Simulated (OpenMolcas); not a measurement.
**Excited-state calculation, with input and output: SiNH4F (part 1 of 2)**

SiNH4F, SMILES N[SiH2]F, computed with CASPT2/ANO-S-VDZ (OpenMolcas 26.06).

Some settings of this run were made unusual or wrong on purpose. The geometry comes from this level: PBE0-D4/def2-TZVP.

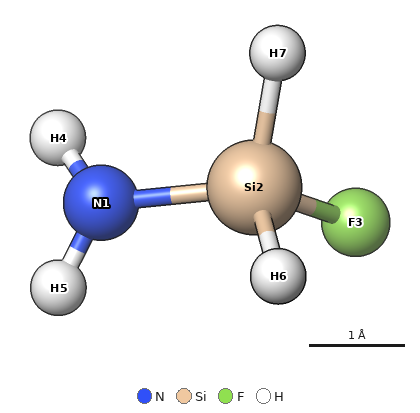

*The structure (ball-and-stick view, seen at a tilt; atoms are numbered from 1 in the order of the input).*

Bond lengths as drawn: F–Si 1.60 Å, H–N 1.01 Å, H–Si 1.48 Å and N–Si 1.70 Å.

The input
```
* FH4NSi CASPT2

&GATEWAY
 BASISSET
 N.ANO-S-VDZ....
 N1 -0.761500 0.339000 -0.625200 angstrom
 End of Basis
 BASISSET
 Si.ANO-S-VDZ....
 Si2 0.531100 -0.115700 0.373400 angstrom
 End of Basis
 BASISSET
 F.ANO-S-VDZ....
 F3 0.515100 -1.653900 0.829800 angstrom
 End of Basis
 BASISSET
 H.ANO-S-VDZ....
 H4 -0.786600 0.105100 -1.603600 angstrom
 H5 -1.682200 0.513500 -0.258400 angstrom
 H6 0.455900 0.676200 1.620700 angstrom
 H7 1.789400 0.068000 -0.382300 angstrom
 End of Basis
 RICD

&SEWARD

&RASSCF
 FILEORB=$CurrDir/step2.RasOrb
 SPIN=1
 NACTEL=4 0 0
 INACTIVE=15
 RAS2=4
 CIROOT=2 2 1
 ORBLISTING=Nothing
 ORBAPPEAR=Compact

&CASPT2
 MULTISTATE=all
 IPEA=3
```

Machine: 1 thread of Intel Xeon (Granite Rapids), 64 GiB of memory available, shared host.

Launch command:
```bash
export MOLCAS_MEM=1860
pymolcas step21.input > step21.log
```

What the program printed
```
--- Start Module: gateway ---

                                              &GATEWAY

                       available to each process: 1.9 GB of memory, 1 thread

++    Symmetry information:
      ---------------------

                    Character Table for C1

                             E
                    a        1  x, y, xy, Rz, z, xz, Ry, yz, Rx, I
--

++    Basis set information:
      ----------------------

      Basis set label: N.ANO-S...3S2P.

      Electronic valence basis set:
      ------------------
      Associated Effective Charge   7.000000 au
      Associated Actual Charge      7.000000 au
      Nuclear Model: Point charge

      Shell  nPrim  nBasis  Cartesian Spherical Contaminant
         s      10       3        X
         p       6       2        X

      Basis set label: SI.ANO-S...4S3P.

      Electronic valence basis set:
      ------------------
      Associated Effective Charge  14.000000 au
      Associated Actual Charge     14.000000 au
      Nuclear Model: Point charge

      Shell  nPrim  nBasis  Cartesian Spherical Contaminant
         s      13       4        X
         p      10       3        X

      Basis set label: F.ANO-S...3S2P.

      Electronic valence basis set:
      ------------------
      Associated Effective Charge   9.000000 au
      Associated Actual Charge      9.000000 au
      Nuclear Model: Point charge

      Shell  nPrim  nBasis  Cartesian Spherical Contaminant
         s      10       3        X
         p       6       2        X

      Basis set label: H.ANO-S...2S.

      Electronic valence basis set:
      ------------------
      Associated Effective Charge   1.000000 au
      Associated Actual Charge      1.000000 au
      Nuclear Model: Point charge

      Shell  nPrim  nBasis  Cartesian Spherical Contaminant
         s       7       2        X
--

++    Molecular structure info:
      -------------------------

                    ************************************************
                    **** Cartesian Coordinates / bohr, angstrom ****
                    ************************************************

     Center  Label                x              y              z                     x              y              z
        1      N1              -1.439026       0.640617      -1.181457             -0.761500       0.339000      -0.625200
        2      SI2              1.003634      -0.218641       0.705624              0.531100      -0.115700       0.373400
        3      F3               0.973398      -3.125418       1.568095              0.515100      -1.653900       0.829800
        4      H4              -1.486459       0.198610      -3.030365             -0.786600       0.105100      -1.603600
        5      H5              -3.178897       0.970374      -0.488305             -1.682200       0.513500      -0.258400
        6      H6               0.861526       1.277833       3.062679              0.455900       0.676200       1.620700
        7      H7               3.381476       0.128501      -0.722442              1.789400       0.068000      -0.382300

                    ***************************************
                    *    InterNuclear Distances / bohr    *
                    ***************************************

               1 N1            2 SI2           3 F3            4 H4            5 H5            6 H6
    1 N1       0.000000
    2 SI2      3.204058        0.000000
    3 F3       5.250033        3.032181        0.000000
    4 H4       1.901600        4.509132        6.184326        0.000000
    5 H5       1.901670        4.509189        6.184323        3.149926        0.000000
    6 H6       4.869423        2.795593        4.651335        6.618379        5.387861        0.000000
    7 H7       4.869312        2.795356        4.651171        5.387783        6.618313        4.690230

               7 H7
    7 H7       0.000000

                    *******************************************
                    *    InterNuclear Distances / angstrom    *
                    *******************************************

               1 N1            2 SI2           3 F3            4 H4            5 H5            6 H6
    1 N1       0.000000
    2 SI2      1.695514        0.000000
    3 F3       2.778198        1.604561        0.000000
    4 H4       1.006283        2.386130        3.272604        0.000000
    5 H5       1.006321        2.386160        3.272603        1.666869        0.000000
    6 H6       2.576787        1.479364        2.461380        3.502295        2.851133        0.000000
    7 H7       2.576729        1.479239        2.461294        2.851092        3.502260        2.481963

               7 H7
    7 H7       0.000000

                    **************************************
                    *    Valence Bond Angles / degree    *
                    **************************************
                          Atom centers                 Phi
                      4 H4       1 N1       5 H5       111.83
                      6 H6       2 SI2      7 H7       114.05
--

            Nuclear Potential Energy            118.58794664 au

--- Stop Module: gateway /rc=_RC_ALL_IS_WELL_ ---

--- Start Module: seward ---

                                              &SEWARD

                       available to each process: 1.9 GB of memory, 1 thread

               SEWARD will generate:
                  Multipole Moment integrals up to order  2
                  Kinetic Energy integrals
                  Nuclear Attraction integrals (point charge)
                  One-Electron Hamiltonian integrals
                  Velocity integrals
                  Orbital angular momentum around (  0.3999  -0.8295   0.4892 )
                  Velocity quadrupole around (  0.3999  -0.8295   0.4892 )
                  RI decomposed two-electron repulsion integrals stored Cholesky style
                   - acCD auxiliary basis
                   - CD Threshold:   1.00E-04

                   Integrals are discarded if absolute value <: 1.00E-14
                   Integral cutoff threshold is set to       <: 1.00E-16

            Nuclear Potential Energy            118.58794664 au

      Basis set specifications :
      Symmetry species         a
      Basis functions           39

--- Stop Module: seward /rc=_RC_ALL_IS_WELL_ ---

--- Start Module: rasscf ---

                                              &RASSCF

                       available to each process: 1.9 GB of memory, 1 thread

      Header of the ONEINT file:
      --------------------------

      OrdInt status: non-squared

      Cartesian coordinates in angstrom:
      -----------------------------------------------------
      No.  Label        X            Y            Z
      -----------------------------------------------------
       1   N1        -0.76150000   0.33900000  -0.62520000
       2   SI2        0.53110000  -0.11570000   0.37340000
       3   F3         0.51510000  -1.65390000   0.82980000
       4   H4        -0.78660000   0.10510000  -1.60360000
       5   H5        -1.68220000   0.51350000  -0.25840000
       6   H6         0.45590000   0.67620000   1.62070000
       7   H7         1.78940000   0.06800000  -0.38230000
      -----------------------------------------------------
      Nuclear repulsion energy =  118.58794664

++    Wave function specifications:
      -----------------------------

      Number of closed shell electrons          30
      Number of electrons in active shells       4
      Max number of holes in RAS1 space          0
      Max nr of electrons in RAS3 space          0
      Number of inactive orbitals               15
      Number of active orbitals                  4
      Number of secondary orbitals              20
      Spin quantum number                      0.0
      State symmetry                             1
--

++    Orbital specifications:
      -----------------------

      Symmetry species                           1
                                                 a
      Frozen orbitals                            0
      Inactive orbitals                         15
      Active orbitals                            4
      RAS1 orbitals                              0
      RAS2 orbitals                              4
      RAS3 orbitals                              0
      Secondary orbitals                        20
      Deleted orbitals                           0
      Number of basis functions                 39
--

++    CI expansion specifications:
      ----------------------------

      Number of CSFs                            20
      Number of spin combinations               21
      Number of determinants                    36
      Number of root(s) required                 2
      Root chosen for geometry opt.              2
      CI roots used                              1     2
      weights                                0.500 0.500
      highest root included in the CI            2
      max. size of the explicit Hamiltonian     20
--

++    Optimization specifications:
      ----------------------------

      RASSCF algorithm: LK RI/DF
      Maximum number of macro iterations       200
      Maximum number of SX iterations          100
      Threshold for RASSCF energy            1.000E-08
      Threshold for max MO rotation          1.000E-01
      Threshold for max BLB element          1.000E-04
      Level shift parameter                  5.000E-01
      Make Quasi-Newton update
--

      The MO-coefficients are taken from the file:
      step2.RasOrb
      Title: RASSCF average (pseudo-natural) orbitals

      Total molecular charge    0.00

      ************************************************************************************************************************
      *                                            Wave function control section                                             *
      ************************************************************************************************************************

                                         RASSCF iterations: Energy and convergence statistics
                                         ----------------------------------------------------

          iter iter root      energy       change     param      element    value   shift minimum  type update hh:mm:ss
 Nr of preliminary CI iterations:   1
        1   1    4    0  -445.02316137    0.00E+00  -3.98E-05   12  34 1  5.47E-06   0.20   0.00    SX    NO    0:00:00
        2   1    4    0  -445.02316137   -9.33E-10  -2.51E-05   18  21 1  2.59E-06   0.20   0.00    SX    NO    0:00:00
        3   1    4    0  -445.02316137   -4.19E-10  -1.93E-05   18  21 1  2.23E-06   0.20   0.00    SX    NO    0:00:00
        4   1    3    0  -445.02316137   -2.47E-10  -1.51E-05   18  21 1  1.90E-06   0.20   0.00    SX    NO    0:00:00
      Convergence after  4 iterations
        5   1    3    0  -445.02316137   -1.56E-10  -1.51E-05   18  21 1  1.62E-06   0.20   0.00    SX    NO    0:00:00

      ************************************************************************************************************************
                                                      Wave function printout:
                       occupation of active orbitals, and spin coupling of open shells (u,d: Spin up or down)
      ************************************************************************************************************************

      Note: transformation to natural orbitals
      has been made, which may change the order of the CSFs.

      printout of CI-coefficients larger than  0.05 for root  1
      energy=    -445.148656
      conf/sym  1111     Coeff  Weight
             1  2200  -0.99316 0.98637
             3  2u0d   0.05871 0.00345
             8  2002   0.08059 0.00649

      printout of CI-coefficients larger than  0.05 for root  2
      energy=    -444.897667
      conf/sym  1111     Coeff  Weight
             4  u2d0   0.99316 0.98636
            10  udud   0.05713 0.00326
            17  u0d2   0.07775 0.00604

      Natural orbitals and occupation numbers for root  1
      sym 1:   1.999247   1.982123   0.000297   0.018332

      Natural orbitals and occupation numbers for root  2
      sym 1:   0.989702   1.984726   1.010913   0.014659

      ************************************************************************************************************************
      *                                                    Final results                                                     *
      ************************************************************************************************************************

++    Final optimization conditions:
      ------------------------------

      Average CI energy                            -445.02316137
      RASSCF energy for state  2                   -444.89766662
      Super-CI energy                                -0.00000000
      RASSCF energy change                           -0.00000000
      Max change in MO coefficients              -1.535E-05
      Max non-diagonal density matrix element    -1.510E-05
      Maximum BLB matrix element                  1.623E-06
      (orbital pair  18,  21 in symmetry   1)
      Norm of electronic gradient            1.683E-01
--

      Final state energy(ies):
      ------------------------

::    RASSCF root number  1 Total energy:   -445.14865613
::    RASSCF root number  2 Total energy:   -444.89766662
      Von Neumann Entropy (Root   1) =  0.07732

      Mulliken population analysis for root number:  1
      -----------------------------------------------

++    Molecular charges:
      ------------------

      Mulliken charges per centre
      ---------------------------

                N1      SI2     F3      H4      H5      H6      H7
      Total    8.0783 12.7283  9.6312  0.5770  0.7024  1.1406  1.1422

      N-E     -1.0783  1.2717 -0.6312  0.4230  0.2976 -0.1406 -0.1422

      Total electronic charge=   34.000000

      Total            charge=   -0.000000
--

      Expectation values of various properties for root number:  1
      -----------------------------------------------------------

++    Molecular properties:
      ---------------------
```

The OpenMolcas run behind this (7 atoms in its input) took 1.5 s on one thread of Intel Xeon 6975P-C (Granite Rapids). The machine was shared with other jobs, which can slow a run.
